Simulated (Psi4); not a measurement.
## CH5FSi: single-point calculation

System: CH5FSi, multiplicity 3.
Method: wB97X/6-311+G**, UKS (Psi4 1.11).

The geometry is that of the parent species in another charge or spin state. The geometry comes from this level: PBE0-D4/def2-TZVP.

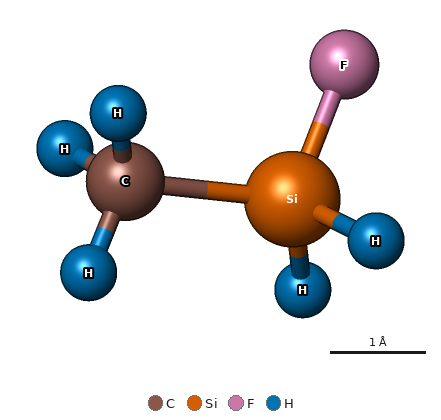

**Figure 1.** The structure as given in the input (ball-and-stick view, seen at a tilt). Bond lengths as drawn: C–H 1.09 Å, C–Si 1.85 Å, F–Si 1.60 Å and H–Si 1.48 Å.

### Input (ch5fsi.dat)
```
memory 1600 MB

molecule {
  0 3
  C     -0.521400     0.700300    -0.437000
  Si     0.448400    -0.642000     0.395200
  F      1.946500    -0.649600    -0.178800
  H     -0.562400     0.542500    -1.517100
  H     -1.546700     0.713200    -0.056500
  H     -0.077200     1.680300    -0.248400
  H      0.538700    -0.420800     1.860700
  H     -0.133700    -1.981200     0.126000
  symmetry c1
  no_reorient
  no_com
}

set globals {
  reference uks
  puream true
  e_convergence 1e-09
  d_convergence 1e-08
  scf_type pk
  dft_radial_points 99
  dft_spherical_points 590
  maxiter 200
}

E, wfn = energy("wb97x/6-311+G**", return_wfn=True)
oeprop(wfn, "MULLIKEN_CHARGES", "DIPOLE", "QUADRUPOLE")
```

Hardware: 1 thread of INTEL XEON PLATINUM @ 2.10GHz (Emerald Rapids), 24 GiB of memory available, shared host.

Run as:
```bash
psi4 -n 1 ch5fsi.dat ch5fsi.out
```

### Output
```
Psi4 1.11 release

   => Loading Basis Set <=

    Name: 6-311+G**
    Role: ORBITAL
    Keyword: BASIS

         ---------------------------------------------------------
                                   SCF
                              UKS Reference
                        1 Threads,   1525 MiB Core
         ---------------------------------------------------------

  ==> Geometry <==

    Molecular point group: c1
    Full point group: C1

    Geometry (in Angstrom), charge = 0, multiplicity = 3:

       Center              X                  Y                   Z               Mass
    ------------   -----------------  -----------------  -----------------  -----------------
         C           -0.521400000000     0.700300000000    -0.437000000000    12.000000000000
         SI           0.448400000000    -0.642000000000     0.395200000000    27.976926534650
         F            1.946500000000    -0.649600000000    -0.178800000000    18.998403162730
         H           -0.562400000000     0.542500000000    -1.517100000000     1.007825032230
         H           -1.546700000000     0.713200000000    -0.056500000000     1.007825032230
         H           -0.077200000000     1.680300000000    -0.248400000000     1.007825032230
         H            0.538700000000    -0.420800000000     1.860700000000     1.007825032230
         H           -0.133700000000    -1.981200000000     0.126000000000     1.007825032230

  Running in c1 symmetry.

  Rotational constants: A =      0.66359  B =      0.15402  C =      0.13407 [cm^-1]
  Rotational constants: A =  19893.89952  B =   4617.51955  C =   4019.17263 [MHz]
  Nuclear repulsion =  115.959115419017664

  Charge       = 0
  Multiplicity = 3
  Electrons    = 34
  Nalpha       = 18
  Nbeta        = 16

  ==> Algorithm <==

  SCF Algorithm Type is PK.
  DIIS enabled.
  MOM disabled.
  Fractional occupation disabled.
  Guess Type is SAD.
  Energy threshold   = 1.00e-09
  Density threshold  = 1.00e-08
  Integral threshold = 1.00e-12

  ==> Primary Basis <==

  Basis Set: 6-311+G**
    Blend: 6-311+G**
    Number of shells: 54
    Number of basis functions: 104
    Number of Cartesian functions: 107
    Spherical Harmonics?: true
    Max angular momentum: 2

  ==> DFT Potential <==

   => LibXC <=

    Version 7.1.2

   => Composite Functional: WB97X <=

    wB97X Hyb-GGA Exchange-Correlation Functional

    Deriv               =              1
    GGA                 =           TRUE
    Meta                =          FALSE

    Exchange Hybrid     =           TRUE
    MP2 Hybrid          =          FALSE

   => Exchange-Correlation Functionals <=

    1.0000   wB97X range-separated functional

   => Exact (HF) Exchange <=

    0.8423            HF,LR [omega = 0.3000]
    0.1577               HF

   => LibXC Density Thresholds  <==

    XC_HYB_GGA_XC_WB97X:  1.00E-14

   => Molecular Quadrature <=

    Radial Scheme          =       TREUTLER
    Pruning Scheme         =           NONE
    Nuclear Scheme         =       TREUTLER

    Blocking Scheme        =         OCTREE
    BS radius alpha        =              1
    Pruning alpha          =              1
    Radial Points          =             99
    Spherical Points       =            590
    Total Points           =         447828
    Total Blocks           =           3233
    Max Points             =            256
    Max Functions          =            104
    Weights Tolerance      =       1.00E-15

  ==> Integral Setup <==

  Using in-core PK algorithm.
   Calculation information:
      Number of atoms:                   8
      Number of AO shells:              54
      Number of primitives:             93
      Number of atomic orbitals:       107
      Number of basis functions:       104

      Integral cutoff                 1.00e-12
      Number of threads:                 1

  Performing in-core PK
  Using 44725590 doubles for integral storage.
  We computed 1020104 shell quartets total.
  Whereas there are 1103355 unique shell quartets.

  Computing range-separated integrals for PK
  We computed 1020104 wK shell quartets total.
  Whereas there are 1103355 wK unique shell quartets.

  ==> DiskJK: Disk-Based J/K Matrices <==

    J tasked:                  Yes
    K tasked:                  Yes
    wK tasked:                 Yes
    Omega:               3.000E-01
    Memory [MiB]:              892
    Schwarz Cutoff:          1E-12

  Cached 20.0% of DFT collocation blocks in 0.207 [GiB].

  Minimum eigenvalue in the overlap matrix is 9.4090607949E-04.
  Reciprocal condition number of the overlap matrix is 1.1974666016E-04.
    Using symmetric orthogonalization.

  ==> Pre-Iterations <==

  SCF Guess: Superposition of Atomic Densities via on-the-fly atomic UHF (no occupation information).

   -------------------------
    Irrep   Nso     Nmo
   -------------------------
     A        104     104
   -------------------------
    Total     104     104
   -------------------------

  ==> Iterations <==

                        Total Energy        Delta E     RMS |[F,P]|

   @UKS iter SAD:  -429.82419940620190   -4.29824e+02   0.00000e+00
   @UKS iter   1:  -430.02741931047058   -2.03220e-01   6.47688e-03 DIIS/ADIIS
   @UKS iter   2:  -430.06248808651304   -3.50688e-02   6.36503e-03 DIIS/ADIIS
   @UKS iter   3:  -430.21510219985674   -1.52614e-01   1.43995e-03 DIIS/ADIIS
   @UKS iter   4:  -430.22238235872578   -7.28016e-03   3.06075e-04 DIIS/ADIIS
   @UKS iter   5:  -430.22353553441189   -1.15318e-03   1.10186e-04 DIIS/ADIIS
   @UKS iter   6:  -430.22383905795698   -3.03524e-04   5.39683e-05 DIIS
   @UKS iter   7:  -430.22397730059657   -1.38243e-04   2.39749e-05 DIIS
   @UKS iter   8:  -430.22400995261279   -3.26520e-05   9.51106e-06 DIIS
   @UKS iter   9:  -430.22401653536053   -6.58275e-06   5.52556e-06 DIIS
   @UKS iter  10:  -430.22401915452394   -2.61916e-06   2.75360e-06 DIIS
   @UKS iter  11:  -430.22402010976731   -9.55243e-07   1.57718e-06 DIIS
   @UKS iter  12:  -430.22402047026026   -3.60493e-07   1.09027e-06 DIIS
   @UKS iter  13:  -430.22402075518028   -2.84920e-07   6.81888e-07 DIIS
   @UKS iter  14:  -430.22402088160902   -1.26429e-07   2.17466e-07 DIIS
   @UKS iter  15:  -430.22402088914549   -7.53647e-09   8.21714e-08 DIIS
   @UKS iter  16:  -430.22402088944739   -3.01895e-10   3.09773e-08 DIIS
   @UKS iter  17:  -430.22402088950093   -5.35465e-11   1.92146e-08 DIIS
   @UKS iter  18:  -430.22402088953095   -3.00133e-11   1.59040e-08 DIIS
   @UKS iter  19:  -430.22402088956159   -3.06386e-11   1.45717e-08 DIIS
   @UKS iter  20:  -430.22402088959171   -3.01270e-11   1.41483e-08 DIIS
   @UKS iter  21:  -430.22402088962718   -3.54703e-11   1.38875e-08 DIIS
   @UKS iter  22:  -430.22402088967704   -4.98517e-11   1.36325e-08 DIIS
   @UKS iter  23:  -430.22402088975866   -8.16271e-11   1.33177e-08 DIIS
   @UKS iter  24:  -430.22402089000303   -2.44370e-10   1.23701e-08 DIIS
   @UKS iter  25:  -430.22402089052667   -5.23642e-10   1.00574e-08 DIIS
   @UKS iter  26:  -430.22402089092122   -3.94550e-10   7.93626e-09 DIIS
  Energy and wave function converged.

  ==> Post-Iterations <==

   Electrons on quadrature grid:
      Nalpha   =   18.0000007570 ; deviation = 7.570e-07
      Nbeta    =   16.0000000674 ; deviation = 6.740e-08
      Ntotal   =   34.0000008244 ; deviation = 8.244e-07

   @Spin Contamination Metric:   8.777130731E-03
   @S^2 Expected:                2.000000000E+00
   @S^2 Observed:                2.008777131E+00
   @S   Expected:                1.000000000E+00
   @S   Observed:                1.000000000E+00

    Orbital Energies [Eh]
    ---------------------

    Alpha Occupied:

       1A    -66.166420     2A    -24.748928     3A    -10.255125
       4A     -5.433579     5A     -3.794063     6A     -3.789669
       7A     -3.786526     8A     -1.334731     9A     -0.850124
      10A     -0.718149    11A     -0.610363    12A     -0.610217
      13A     -0.572102    14A     -0.540856    15A     -0.520506
      16A     -0.513420    17A     -0.453669    18A     -0.147485

    Alpha Virtual:

      19A      0.049262    20A      0.064255    21A      0.073664
      22A      0.091902    23A      0.109051    24A      0.123831
      25A      0.130705    26A      0.139411    27A      0.141436
      28A      0.173772    29A      0.189847    30A      0.213291
      31A      0.218230    32A      0.301236    33A      0.329715
      34A      0.344162    35A      0.357791    36A      0.361392
      37A      0.371828    38A      0.384951    39A      0.427206
      40A      0.440901    41A      0.469261    42A      0.510926
      43A      0.521656    44A      0.557106    45A      0.624579
      46A      0.687329    47A      0.699084    48A      0.721925
      49A      0.728733    50A      0.805707    51A      0.875250
      52A      0.919751    53A      0.963990    54A      1.016108
      55A      1.164651    56A      1.187054    57A      1.264528
      58A      1.293639    59A      1.334620    60A      1.350580
      61A      1.468075    62A      1.468964    63A      1.484065
      64A      1.549157    65A      1.565507    66A      1.619847
      67A      1.629318    68A      1.665988    69A      1.690939
      70A      1.783539    71A      1.849412    72A      1.849622
      73A      1.978632    74A      2.099649    75A      2.107852
      76A      2.146997    77A      2.292497    78A      2.304915
      79A      2.542719    80A      2.566315    81A      2.611826
      82A      2.626839    83A      2.632997    84A      2.669881
      85A      2.695206    86A      2.920354    87A      3.317173
      88A      3.845063    89A      3.852357    90A      3.870027
      91A      3.871494    92A      3.925251    93A      3.942486
      94A      4.246528    95A      5.757353    96A      6.420057
      97A      6.434472    98A      6.470415    99A     11.486244
     100A     11.534244   101A     11.551869   102A     24.008451
     103A     66.801499   104A    141.049675

    Beta Occupied:

       1A    -66.164408     2A    -24.743256     3A    -10.255204
       4A     -5.432256     5A     -3.790358     6A     -3.786751
       7A     -3.785037     8A     -1.318266     9A     -0.843723
      10A     -0.671452    11A     -0.574750    12A     -0.560092
      13A     -0.553077    14A     -0.519941    15A     -0.512054
      16A     -0.435965

    Beta Virtual:

      17A     -0.222814    18A      0.070312    19A      0.073364
      20A      0.105284    21A      0.114403    22A      0.122059
      23A      0.137498    24A      0.148101    25A      0.161941
      26A      0.168005    27A      0.198352    28A      0.206979
      29A      0.217784    30A      0.220571    31A      0.244824
      32A      0.310968    33A      0.342803    34A      0.359075
      35A      0.366778    36A      0.371436    37A      0.386065
      38A      0.408514    39A      0.459421    40A      0.459516
      41A      0.482672    42A      0.528417    43A      0.530291
      44A      0.567550    45A      0.623472    46A      0.697451
      47A      0.723877    48A      0.725379    49A      0.746790
      50A      0.811274    51A      0.914933    52A      0.936282
      53A      0.972874    54A      1.030301    55A      1.175204
      56A      1.197085    57A      1.280635    58A      1.316614
      59A      1.362239    60A      1.370392    61A      1.477980
      62A      1.495689    63A      1.503542    64A      1.557641
      65A      1.591998    66A      1.648068    67A      1.665228
      68A      1.671914    69A      1.712250    70A      1.787786
      71A      1.855294    72A      1.857314    73A      2.013523
      74A      2.106822    75A      2.150287    76A      2.151797
      77A      2.294430    78A      2.309514    79A      2.545682
      80A      2.590142    81A      2.628030    82A      2.630115
      83A      2.636513    84A      2.712914    85A      2.728073
      86A      2.923041    87A      3.318544    88A      3.847250
      89A      3.855130    90A      3.883791    91A      3.886115
      92A      3.942219    93A      3.949448    94A      4.257483
      95A      5.766219    96A      6.438892    97A      6.440807
      98A      6.480664    99A     11.493159   100A     11.537034
     101A     11.557337   102A     24.008440   103A     66.806911
     104A    141.051729

    Final Occupation by Irrep:
              A
    DOCC [    16 ]
    SOCC [     2 ]
    NA   [    18 ]
    NB   [    16 ]

  @UKS Final Energy:  -430.22402089092122

   => Energetics <=

    Nuclear Repulsion Energy =            115.9591154190176638
    One-Electron Energy =                -824.6115023269996982
    Two-Electron Energy =                 306.6133927388580673
    DFT Exchange-Correlation Energy =     -28.1850267217972217
    Empirical Dispersion Energy =           0.0000000000000000
    VV10 Nonlocal Energy =                  0.0000000000000000
    Total Energy =                       -430.2240208909212242

  UHF NO Occupations:
  HONO-2 :   16  A 1.9969707
  HONO-1 :   17  A 1.0000000
  HONO-0 :   18  A 1.0000000
  LUNO+0 :   19  A 0.0030293
  LUNO+1 :   20  A 0.0006036
  LUNO+2 :   21  A 0.0005431
  LUNO+3 :   22  A 0.0000799

Computation Completed

Properties will be evaluated at   0.000000,   0.000000,   0.000000 [a0]

Properties computed using the SCF density matrix

 Multipole Moments:

 ------------------------------------------------------------------------------------
     Multipole            Electronic (a.u.)      Nuclear  (a.u.)        Total (a.u.)
 ------------------------------------------------------------------------------------

 L = 1.  Multiply by 2.5417464519 to convert [e a0] to [Debye]
 Dipole X            :        -36.2378486           35.6901235           -0.5477251
 Dipole Y            :         19.2341989          -19.0835883            0.1506106
 Dipole Z            :         -2.6937737            2.7709054            0.0771317
 Magnitude           :                                                    0.5732675

 ------------------------------------------------------------------------------------

	total time  =         50 seconds =       0.83 minutes

Properties will be evaluated at   0.000000,   0.000000,   0.000000 [a0]
OEProp: No title given, name of density matrix used for the following properties is 'SCF alpha density'

 Multipole Moments:

 ------------------------------------------------------------------------------------
     Multipole            Electronic (a.u.)      Nuclear  (a.u.)        Total (a.u.)
 ------------------------------------------------------------------------------------

 L = 1.  Multiply by 2.5417464519 to convert [e a0] to [Debye]
 Dipole X            :        -36.2378486           35.6901235           -0.5477251
 Dipole Y            :         19.2341989          -19.0835883            0.1506106
 Dipole Z            :         -2.6937737            2.7709054            0.0771317
 Magnitude           :                                                    0.5732675

 L = 2.  Multiply by 1.3450342976 to convert [e a0^2] to [Debye ang]
 Quadrupole XX       :       -174.8893164          148.4434217          -26.4458947
 Quadrupole XY       :         69.4129607          -68.2101288            1.2028319
 Quadrupole XZ       :         -7.4843136            9.5026231            2.0183095
 Quadrupole YY       :        -91.9378671           72.2756119          -19.6622552
 Quadrupole YZ       :         24.3732423          -23.7698314            0.6034109
 Quadrupole ZZ       :        -53.5931257           33.7989474          -19.7941783
 Traceless XX        :        -68.0825467           63.6040947           -4.4784520
 Traceless YY        :         14.8689027          -12.5637151            2.3051875
 Traceless ZZ        :         53.2136440          -51.0403796            2.1732644

 ------------------------------------------------------------------------------------
  Mulliken Charges: (a.u.)
   Center  Symbol    Alpha    Beta     Spin     Total
       1     C     3.25264  3.40690 -0.15425 -0.65954
       2    SI     7.96800  6.35870  1.60930 -0.32671
       3     F     4.30294  4.53087 -0.22793  0.16619
       4     H     0.42007  0.40041  0.01966  0.17952
       5     H     0.40253  0.39828  0.00425  0.19920
       6     H     0.41997  0.40041  0.01956  0.17962
       7     H     0.61699  0.25193  0.36506  0.13108
       8     H     0.61685  0.25251  0.36434  0.13064

   Total alpha = 18.00000, Total beta = 16.00000, Total charge = -0.00000

    Psi4 run time: 0:00:50.62
```

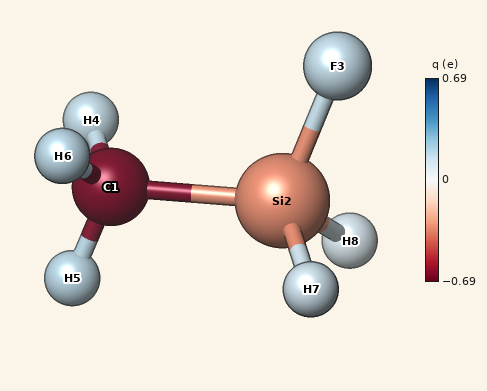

**Figure 2.** Mulliken charges, as the colour of each atom (ball-and-stick view, seen at a tilt; atoms are numbered from 1 in the order of the input). By element: C −0.66, Si −0.33, F +0.17 and H +0.13 to +0.20 e.

### Results in brief

```json
{"quantity": "outcome", "value": "converged"}
{"quantity": "total energy", "value": "−430.224021 hartree"}
{"quantity": "basis functions", "value": "104"}
{"quantity": "⟨S²⟩", "value": "2.009"}
{"quantity": "dipole moment", "value": "1.46 D"}
{"quantity": "wall time", "value": "52 s"}
{"quantity": "peak memory", "value": "0.79 GiB"}
```
